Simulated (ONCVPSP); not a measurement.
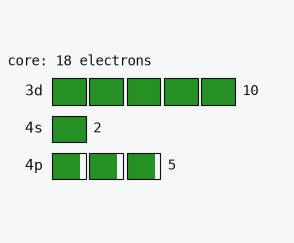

Figure 1. The valence shells of the reference configuration: a box for each of the 2l + 1 orbitals, shaded by the share of the shell that is filled, with the electron count at the right. The shells are those of the unaltered input.

# Run report: Br, pseudopotential generation

System: bromine (Br, Z = 35), core [Ar], reference valence 3d10 4s2 4p5, valence charge 17. (This line and the method describe the unaltered input from which the odd one was made.)
Method: ONCV potential, PBE, scalar-relativistic, made with ONCVPSP 4.0.1.

## Outcome

- outcome: ended with an error
- hardware: 1 CPU thread, shared host

## What went wrong

The input is odd on purpose: qcut of l = 0 set to 40.00. The generator stopped with the message “ERROR pspot: first pseudo wave function has node, program will stop”. In words: the optimised pseudo-wave of the first projector has a node, so the radial equation cannot be inverted for a potential. It was at work on the s channel when it stopped.

## Input file
```
# ATOM AND REFERENCE CONFIGURATION
# atsym  z   nc   nv     iexc    psfile
  Br 35.00    5    3        4      upf
#
#   n    l    f
    1    0    2.00
    2    0    2.00
    2    1    6.00
    3    0    2.00
    3    1    6.00
    3    2   10.00
    4    0    2.00
    4    1    5.00
#
# PSEUDOPOTENTIAL AND OPTIMIZATION
# lmax
    2
#
#   l,   rc,      ep,       ncon, nbas, qcut
    0    1.20    0.00    4    7   40.00
    1    1.55    0.00    4    7    5.30
    2    0.95    0.00    4    8   15.90
#
# LOCAL POTENTIAL
# lloc, lpopt,  rc(5),   dvloc0
    4    5    0.70    0.00
#
# VANDERBILT-KLEINMAN-BYLANDER PROJECTORs
# l, nproj, debl
    0    2    1.60
    1    1    1.40
    2    3    0.80
#
# MODEL CORE CHARGE
# icmod, fcfact, rcfact
    3    2.00    1.40
#
# LOG DERIVATIVE ANALYSIS
# epsh1, epsh2, depsh
   -4.00    5.00    0.02
#
# OUTPUT GRID
# rlmax, drl
    6.00    0.01
#
# TEST CONFIGURATIONS
# ncnf
    4
# nvcnf
#   n    l    f
    3
    3    2   10.00
    4    0    2.00
    4    1    4.00
#
    3
    3    2   10.00
    4    0    2.00
    4    1    3.00
#
    3
    3    2   10.00
    4    0    2.00
    4    1    2.00
#
    3
    3    2   10.00
    4    0    1.00
    4    1    5.00
#
```

Command:
```bash
oncvpsp.x < Br.dat > Br.out
```

## Log (extracts)
```
ONCVPSP  (Optimized Norm-Conservinng Vanderbilt PSeudopotential)
scalar-relativistic version 4.0.1

#   n    l    f        energy (Ha)
    1    0    2.00    -4.8943222E+02
    2    0    2.00    -6.3690277E+01
    2    1    6.00    -5.6173473E+01
    3    0    2.00    -8.7490983E+00
    3    1    6.00    -6.3757134E+00
    3    2   10.00    -2.4518416E+00
    4    0    2.00    -7.3992800E-01
    4    1    5.00    -2.8883916E-01

Reference configufation results
  iterations    24
  all-electron total energy (Ha)   -2.60641272D+03

Begin loop to  construct optimized pseudo wave functions
and semi-local pseudopoentials for all angular momenta

   Wellstate for l =  0  n =  5
     eigenvalue =   0.8601
     asymptotic potential =   1.3601
     half-point radius =  3.0289

Calculating optimized projector #   1

 for l=   0

    Fraction of norm inside rc  0.210823
    Optimizing pswf for qcut=  40.00 a_B^-1,  ecut= 800.00 Ha
    Residual kinetic energy error= -4.67D+00 Ha
 ERROR pspot:  first pseudo wave function has node,          program will stop
 ERROR pspot: try changing psp parameters for this l
```

Timing: the ONCVPSP run behind this lasted 0.27 s of wall time on one thread (processor not recorded).
